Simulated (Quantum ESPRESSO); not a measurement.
# GaN: band edges, effective masses and transport, part 4 of 5

Aim: where do the bands of GaN have their extrema, how heavy are electrons and holes, and what Seebeck coefficient follows?

Quantum ESPRESSO 7.5; DFT PBEsol, scalar-relativistic, plane waves, GBRV ultrasoft pseudopotentials.

So far, gap on the ground-state mesh (eV): step 2 (a first look on a coarse mesh) 1.71; step 3 (relaxation) 1.73. The relaxed cell has a = 4.496 Å (conventional setting).

### Step 5. Band mesh and path

Transport needs the bands over the whole zone. They are solved at fixed density on 18×18×18 points, with empty bands.

Input file nscf.in:

```
&CONTROL
  verbosity = 'high'
  calculation = 'nscf'
  prefix      = 'x'
  outdir      = './tmp'
  pseudo_dir  = './pseudo'
/
&SYSTEM
  nbnd = 20
  ibrav       = 0
  nat         = 2
  ntyp        = 2
  ecutwfc     = 45.0
  ecutrho     = 270.0
  occupations = 'fixed'
/
&ELECTRONS
  diago_full_acc = .true.
  diago_thr_init = 1.0d-9
  conv_thr         = 1.0d-12
  mixing_beta      = 0.7
  electron_maxstep = 100
/
ATOMIC_SPECIES
 Ga     69.7230  Ga.upf
 N      14.0070  N.upf
CELL_PARAMETERS angstrom
     0.000000000    2.247900469    2.247900469
     2.247900469    0.000000000    2.247900469
     2.247900469    2.247900469    0.000000000
ATOMIC_POSITIONS crystal
 Ga     0.000000000   0.000000000   0.000000000
 N      0.250000000   0.250000000   0.250000000
K_POINTS automatic
 18 18 18 0 0 0
```

Command:

```bash
OMP_NUM_THREADS=1 mpirun -n 4 pw.x -nk 4 -in nscf.in > nscf.out
```

Output:

```text
[banner, memory and clock lines left out]
Program PWSCF v.7.5

     Atomic positions and unit cell read from directory:
     ./tmp/x.save/

     Message from routine setup:
     using ibrav=0 with symmetry is DISCOURAGED, use correct ibrav instead

     G-vector sticks info

     bravais-lattice index     =            0
     lattice parameter (alat)  =       6.0075  a.u.
     unit-cell volume          =     153.3055 (a.u.)^3
     number of atoms/cell      =            2
     number of atomic types    =            2
     number of electrons       =        24.00
     number of Kohn-Sham states=           20
     kinetic-energy cutoff     =      45.0000  Ry
     charge density cutoff     =     270.0000  Ry
     Exchange-correlation= SLA  PW   PSX  PSC
                           (   1   4  10   8   0   0   0)

     celldm(1)=   6.007461  celldm(2)=   0.000000  celldm(3)=   0.000000
     celldm(4)=   0.000000  celldm(5)=   0.000000  celldm(6)=   0.000000

     crystal axes: (cart. coord. in units of alat)
               a(1) = (   0.000000   0.707107   0.707107 )
               a(2) = (   0.707107   0.000000   0.707107 )
               a(3) = (   0.707107   0.707107   0.000000 )

     reciprocal axes: (cart. coord. in units 2 pi/alat)
               b(1) = ( -0.707107  0.707107  0.707107 )
               b(2) = (  0.707107 -0.707107  0.707107 )
               b(3) = (  0.707107  0.707107 -0.707107 )

     PseudoPot. # 1 for Ga read from file:
     ./pseudo/Ga.upf
     Pseudo is Ultrasoft + core correction, Zval = 19.0
     Using radial grid of  871 points,  6 beta functions with:
                l(1) =   0
                l(2) =   0
                l(3) =   1
                l(4) =   1
                l(5) =   2
                l(6) =   2
     Q(r) pseudized with  8 coefficients,  rinner =    1.250   1.250   1.250
                                                       1.250   1.250

     PseudoPot. # 2 for N  read from file:
     ./pseudo/N.upf
     Pseudo is Ultrasoft + core correction, Zval =  5.0
     Using radial grid of  729 points,  4 beta functions with:
                l(1) =   0
                l(2) =   0
                l(3) =   1
                l(4) =   1
     Q(r) pseudized with  8 coefficients,  rinner =    0.900   0.900   0.900

     atomic species   valence    mass     pseudopotential
     Ga               19.00    69.72300     Ga( 1.00)
     N                 5.00    14.00700     N ( 1.00)

     24 Sym. Ops. (no inversion) found

   Cartesian axes

     site n.     atom                  positions (alat units)
         1        Ga     tau(   1) = (   0.0000000   0.0000000   0.0000000  )
         2        N      tau(   2) = (   0.3535534   0.3535534   0.3535534  )

   Crystallographic axes

     site n.     atom                  positions (cryst. coord.)
         1        Ga     tau(   1) = (  0.0000000  0.0000000  0.0000000  )
         2        N      tau(   2) = (  0.2500000  0.2500000  0.2500000  )

     number of k points=   195
                       cart. coord. in units 2pi/alat
        k(    1) = (   0.0000000   0.0000000   0.0000000), wk =   0.0003429
        k(    2) = (   0.0392837   0.0392837  -0.0392837), wk =   0.0027435
        k(    3) = (   0.0785674   0.0785674  -0.0785674), wk =   0.0027435
        k(    4) = (   0.1178511   0.1178511  -0.1178511), wk =   0.0027435
        k(    5) = (   0.1571348   0.1571348  -0.1571348), wk =   0.0027435
        k(    6) = (   0.1964186   0.1964186  -0.1964186), wk =   0.0027435
        [...]

                       cryst. coord.
        k(    1) = (   0.0000000   0.0000000   0.0000000), wk =   0.0003429
        k(    2) = (  -0.0000000  -0.0000000   0.0555556), wk =   0.0027435
        k(    3) = (  -0.0000000  -0.0000000   0.1111111), wk =   0.0027435
        k(    4) = (   0.0000000   0.0000000   0.1666667), wk =   0.0027435
        k(    5) = (  -0.0000000  -0.0000000   0.2222222), wk =   0.0027435
        k(    6) = (  -0.0000000  -0.0000000   0.2777778), wk =   0.0027435
        [...]

     Dense  grid:    11575 G-vectors     FFT dimensions: (  32,  32,  32)

     Smooth grid:     6231 G-vectors     FFT dimensions: (  25,  25,  25)

     Dynamical RAM for                 wfc:       0.24 MB

     Dynamical RAM for     wfc (w. buffer):       0.24 MB

     Dynamical RAM for           str. fact:       0.35 MB

     Dynamical RAM for           local pot:       0.00 MB

     Dynamical RAM for          nlocal pot:       0.31 MB

     Dynamical RAM for                qrad:       2.64 MB

     Dynamical RAM for          rho,v,vnew:       1.28 MB

     Dynamical RAM for           G-vectors:       0.71 MB

     Dynamical RAM for          h,s,v(r/c):       0.07 MB

     Dynamical RAM for          <psi|beta>:       0.01 MB

     Dynamical RAM for                 psi:       0.48 MB

     Dynamical RAM for                hpsi:       0.48 MB

     Dynamical RAM for                spsi:       0.48 MB

     Dynamical RAM for      wfcinit/wfcrot:       0.49 MB

     Dynamical RAM for           addusdens:       8.39 MB

     Check: negative core charge=   -0.000001

     The potential is recalculated from file :
     ./tmp/x.save/charge-density

     Starting wfcs are   16 randomized atomic wfcs +    4 random wfcs

     Band Structure Calculation
     Davidson diagonalization with overlap

     Computing kpt #:     1  of    49 on this pool

     Computing kpt #:     2  of    49 on this pool

     Computing kpt #:     3  of    49 on this pool

     Computing kpt #:     4  of    49 on this pool

     Computing kpt #:     5  of    49 on this pool

     Computing kpt #:     6  of    49 on this pool

     Computing kpt #:     7  of    49 on this pool

     Computing kpt #:     8  of    49 on this pool

     Computing kpt #:     9  of    49 on this pool

     Computing kpt #:    10  of    49 on this pool

     Computing kpt #:    11  of    49 on this pool

     Computing kpt #:    12  of    49 on this pool

     Computing kpt #:    13  of    49 on this pool

     Computing kpt #:    14  of    49 on this pool

     Computing kpt #:    15  of    49 on this pool

     Computing kpt #:    16  of    49 on this pool

[...]
Computing kpt #:    42  of    49 on this pool

     Computing kpt #:    43  of    49 on this pool

     Computing kpt #:    44  of    49 on this pool

     Computing kpt #:    45  of    49 on this pool

     Computing kpt #:    46  of    49 on this pool

     Computing kpt #:    47  of    49 on this pool

     Computing kpt #:    48  of    49 on this pool

     Computing kpt #:    49  of    49 on this pool

     ethr =  1.00E-09,  avg # of iterations = 26.5

     End of band structure calculation

          k = 0.0000 0.0000 0.0000 (   749 PWs)   bands (ev):

   -81.6765 -81.6765 -81.6765  -5.1748  -2.6008  -2.6008  -2.6008  -2.2661
    -2.2661  10.8184  10.8184  10.8184  12.5506  21.0766  21.0766  21.0766
    28.2956  29.5047  29.5047  29.5047

          k = 0.0393 0.0393-0.0393 (   773 PWs)   bands (ev):

   -81.6773 -81.6769 -81.6769  -5.1384  -2.5962  -2.5962  -2.5902  -2.2667
    -2.2667  10.3899  10.7834  10.7834  12.9016  20.8971  21.1327  21.1327
    28.4406  28.8357  28.8357  29.3863

          k = 0.0786 0.0786-0.0786 (   785 PWs)   bands (ev):

   -81.6778 -81.6773 -81.6773  -5.0340  -2.5836  -2.5836  -2.5539  -2.2678
    -2.2678   9.5240  10.6852  10.6852  13.5350  20.4753  21.2766  21.2766
    28.0554  28.0554  28.0915  30.0179

          k = 0.1179 0.1179-0.1179 (   791 PWs)   bands (ev):

   -81.6781 -81.6776 -81.6776  -4.8770  -2.5656  -2.5656  -2.4783  -2.2678
    -2.2678   8.5171  10.5407  10.5407  14.1526  20.0156  21.4394  21.4394
    27.4428  27.5556  27.5556  31.3093

     [... levels at further points cut ...]
          k =-0.7071 0.3143-0.0000 (   772 PWs)   bands (ev):

   -81.6782 -81.6781 -81.6780  -4.0229  -2.4509  -2.4164  -2.2660  -2.2478
    -0.2817   5.0176   7.0762   7.1103  16.8149  19.1748  21.2156  21.8086
    26.0225  30.1656  34.3815  34.9940

     highest occupied, lowest unoccupied level (ev):    10.8184   12.5506

     XML data file, pseudopotentials, collected wavefunctions
```

Wall time 7.4 s (4 MPI ranks of Arm Neoverse V1, shared host); peak memory 0.08 GiB; 29 s of CPU time.

Numbers from this step:

```
gap on the band mesh : 1.732 eV
```

### Step 6. Bands along a path

The levels are followed along a path through the zone.

A path through the symmetry points, for the eye.

bands.in, as its differences from nscf.in of step 5:

```diff
@@ -2,3 +2,3 @@
   verbosity = 'high'
-  calculation = 'nscf'
+  calculation = 'bands'
   prefix      = 'x'
@@ -33,3 +33,12 @@
  N      0.250000000   0.250000000   0.250000000
-K_POINTS automatic
- 18 18 18 0 0 0
+K_POINTS crystal
+ 50
+   0.000000000  0.000000000  0.000000000 1
+  -0.062500000 -0.062500000  0.000000000 1
+  -0.125000000 -0.125000000  0.000000000 1
+  -0.187500000 -0.187500000  0.000000000 1
+  -0.250000000 -0.250000000  0.000000000 1
+  -0.312500000 -0.312500000  0.000000000 1
+  -0.375000000 -0.375000000  0.000000000 1
+  -0.437500000 -0.437500000  0.000000000 1
+      [... 42 more points cut here ...]
```

Command:

```bash
OMP_NUM_THREADS=1 mpirun -n 4 pw.x -nk 4 -in bands.in > bands.out
```

Output:

```text
[banner, memory and clock lines left out]
Program PWSCF v.7.5

     Atomic positions and unit cell read from directory:
     ./tmp/x.save/

     Message from routine setup:
     using ibrav=0 with symmetry is DISCOURAGED, use correct ibrav instead

     G-vector sticks info

     bravais-lattice index     =            0
     lattice parameter (alat)  =       6.0075  a.u.
     unit-cell volume          =     153.3055 (a.u.)^3
     number of atoms/cell      =            2
     number of atomic types    =            2
     number of electrons       =        24.00
     number of Kohn-Sham states=           20
     kinetic-energy cutoff     =      45.0000  Ry
     charge density cutoff     =     270.0000  Ry
     Exchange-correlation= SLA  PW   PSX  PSC
                           (   1   4  10   8   0   0   0)

     celldm(1)=   6.007461  celldm(2)=   0.000000  celldm(3)=   0.000000
     celldm(4)=   0.000000  celldm(5)=   0.000000  celldm(6)=   0.000000

     crystal axes: (cart. coord. in units of alat)
               a(1) = (   0.000000   0.707107   0.707107 )
               a(2) = (   0.707107   0.000000   0.707107 )
               a(3) = (   0.707107   0.707107   0.000000 )

     reciprocal axes: (cart. coord. in units 2 pi/alat)
               b(1) = ( -0.707107  0.707107  0.707107 )
               b(2) = (  0.707107 -0.707107  0.707107 )
               b(3) = (  0.707107  0.707107 -0.707107 )

     PseudoPot. # 1 for Ga read from file:
     ./pseudo/Ga.upf
     Pseudo is Ultrasoft + core correction, Zval = 19.0
     Using radial grid of  871 points,  6 beta functions with:
                l(1) =   0
                l(2) =   0
                l(3) =   1
                l(4) =   1
                l(5) =   2
                l(6) =   2
     Q(r) pseudized with  8 coefficients,  rinner =    1.250   1.250   1.250
                                                       1.250   1.250

     PseudoPot. # 2 for N  read from file:
     ./pseudo/N.upf
     Pseudo is Ultrasoft + core correction, Zval =  5.0
     Using radial grid of  729 points,  4 beta functions with:
                l(1) =   0
                l(2) =   0
                l(3) =   1
                l(4) =   1
     Q(r) pseudized with  8 coefficients,  rinner =    0.900   0.900   0.900

     atomic species   valence    mass     pseudopotential
     Ga               19.00    69.72300     Ga( 1.00)
     N                 5.00    14.00700     N ( 1.00)

     24 Sym. Ops. (no inversion) found

   Cartesian axes

     site n.     atom                  positions (alat units)
         1        Ga     tau(   1) = (   0.0000000   0.0000000   0.0000000  )
         2        N      tau(   2) = (   0.3535534   0.3535534   0.3535534  )

   Crystallographic axes

     site n.     atom                  positions (cryst. coord.)
         1        Ga     tau(   1) = (  0.0000000  0.0000000  0.0000000  )
         2        N      tau(   2) = (  0.2500000  0.2500000  0.2500000  )

     number of k points=    50
                       cart. coord. in units 2pi/alat
        k(    1) = (   0.0000000   0.0000000   0.0000000), wk =   0.0400000
        k(    2) = (   0.0000000   0.0000000  -0.0883883), wk =   0.0400000
        k(    3) = (   0.0000000   0.0000000  -0.1767767), wk =   0.0400000
        k(    4) = (  -0.0000000   0.0000000  -0.2651650), wk =   0.0400000
        k(    5) = (   0.0000000   0.0000000  -0.3535534), wk =   0.0400000
        k(    6) = (   0.0000000  -0.0000000  -0.4419417), wk =   0.0400000
        [...]

                       cryst. coord.
        k(    1) = (   0.0000000   0.0000000   0.0000000), wk =   0.0400000
        k(    2) = (  -0.0625000  -0.0625000   0.0000000), wk =   0.0400000
        k(    3) = (  -0.1250000  -0.1250000   0.0000000), wk =   0.0400000
        k(    4) = (  -0.1875000  -0.1875000   0.0000000), wk =   0.0400000
        k(    5) = (  -0.2500000  -0.2500000   0.0000000), wk =   0.0400000
        k(    6) = (  -0.3125000  -0.3125000   0.0000000), wk =   0.0400000
        [...]

     Dense  grid:    11575 G-vectors     FFT dimensions: (  32,  32,  32)

     Smooth grid:     6231 G-vectors     FFT dimensions: (  25,  25,  25)

     Dynamical RAM for                 wfc:       0.24 MB

     Dynamical RAM for     wfc (w. buffer):       0.24 MB

     Dynamical RAM for           str. fact:       0.35 MB

     Dynamical RAM for           local pot:       0.00 MB

     Dynamical RAM for          nlocal pot:       0.31 MB

     Dynamical RAM for                qrad:       2.64 MB

     Dynamical RAM for          rho,v,vnew:       1.28 MB

     Dynamical RAM for           G-vectors:       0.71 MB

     Dynamical RAM for          h,s,v(r/c):       0.07 MB

     Dynamical RAM for          <psi|beta>:       0.01 MB

     Dynamical RAM for                 psi:       0.48 MB

     Dynamical RAM for                hpsi:       0.48 MB

     Dynamical RAM for                spsi:       0.48 MB

     Dynamical RAM for      wfcinit/wfcrot:       0.49 MB

     Dynamical RAM for           addusdens:       8.39 MB

     Check: negative core charge=   -0.000001

     The potential is recalculated from file :
     ./tmp/x.save/charge-density

     Starting wfcs are   16 randomized atomic wfcs +    4 random wfcs

     Band Structure Calculation
     Davidson diagonalization with overlap

     Computing kpt #:     1  of    13 on this pool

     Computing kpt #:     2  of    13 on this pool

     Computing kpt #:     3  of    13 on this pool

     Computing kpt #:     4  of    13 on this pool

     Computing kpt #:     5  of    13 on this pool

     Computing kpt #:     6  of    13 on this pool

     Computing kpt #:     7  of    13 on this pool

     Computing kpt #:     8  of    13 on this pool

     Computing kpt #:     9  of    13 on this pool

     Computing kpt #:    10  of    13 on this pool

     Computing kpt #:    11  of    13 on this pool

     Computing kpt #:    12  of    13 on this pool

     Computing kpt #:    13  of    13 on this pool

     ethr =  1.00E-09,  avg # of iterations = 24.8

     End of band structure calculation

          k = 0.0000 0.0000 0.0000 (   749 PWs)   bands (ev):

   -81.6765 -81.6765 -81.6765  -5.1748  -2.6008  -2.6008  -2.6008  -2.2661
    -2.2661  10.8184  10.8184  10.8184  12.5506  21.0766  21.0766  21.0766
    28.2956  29.5047  29.5047  29.5047

          k = 0.0000 0.0000-0.0884 (   785 PWs)   bands (ev):

   -81.6778 -81.6772 -81.6772  -5.1136  -2.5902  -2.5902  -2.5887  -2.2709
    -2.2631  10.2762  10.6870  10.6870  13.1091  20.7090  21.2092  21.2092
    27.4355  28.9701  29.7803  29.7803

          k = 0.0000 0.0000-0.1768 (   789 PWs)   bands (ev):

   -81.6780 -81.6775 -81.6775  -4.9414  -2.5595  -2.5595  -2.5464  -2.2807
    -2.2545   9.3344  10.3300  10.3300  14.0629  19.8580  21.5805  21.5805
    25.2241  30.4073  30.5926  30.5926

          k =-0.0000 0.0000-0.2652 (   785 PWs)   bands (ev):

   -81.6782 -81.6775 -81.6775  -4.6949  -2.5120  -2.5120  -2.4714  -2.2650
    -2.2416   8.3508   9.8349   9.8349  14.9193  18.9073  22.1286  22.1286
    23.4314  31.3636  31.8992  31.8992

     [... levels at further points cut ...]
          k = 0.0000 0.0000-0.7071 (   790 PWs)   bands (ev):

   -81.6787 -81.6785 -81.6785  -4.0251  -2.5163  -2.2851  -2.2851  -2.1865
    -0.5755   4.6019   8.0575   8.0575  14.0481  17.4117  22.4376  24.7792
    24.7792  32.6172  35.4530  36.3902

     XML data file, pseudopotentials, collected wavefunctions
```

Wall time 2.5 s (4 MPI ranks); peak memory 0.09 GiB; 9.8 s of CPU time.

Electronic bands along the path, in eV, zero at the Fermi or highest occupied level of the dense run; v1 is the highest filled band, c1 the lowest empty one:

| point | v3 | v2 | v1 | c1 | c2 |
| --- | --- | --- | --- | --- | --- |
| Γ | 0.00 | 0.00 | 0.00 | 1.73 | 10.26 |
| X | -6.22 | -2.76 | -2.76 | 3.23 | 6.59 |
| U | -5.96 | -4.35 | -2.22 | 4.89 | 7.86 |
| jump to K | -5.96 | -4.35 | -2.22 | 4.89 | 7.86 |
| Γ | 0.00 | 0.00 | 0.00 | 1.73 | 10.26 |
| L | -7.16 | -0.99 | -0.99 | 4.61 | 8.66 |
| W | -5.78 | -3.78 | -3.73 | 6.13 | 8.42 |
| X | -6.22 | -2.76 | -2.76 | 3.23 | 6.59 |

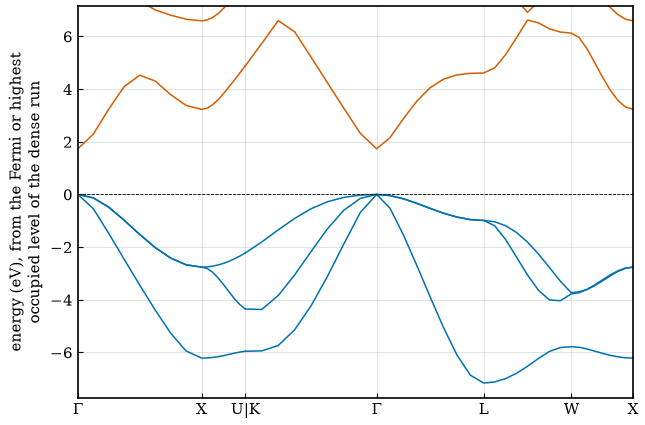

Electronic bands along the path; lines of filled and empty bands in two colours.

The path shows a direct gap of 1.73 eV (valence top at Γ, conduction bottom at Γ).

(Continued in part 5 of 5.)

[Launcher and loader lines and one remark on files are left out of these logs.]

[Logs are printed without paths, hosts, clocks, repeated set-up lines and the standing remarks that a program may print on its own settings, such as how far it seeks lower states.]

[Hosts, paths, dates, database ids (printed as entryN), source tags and the programs' standing remarks are cut or masked in the printed files.]
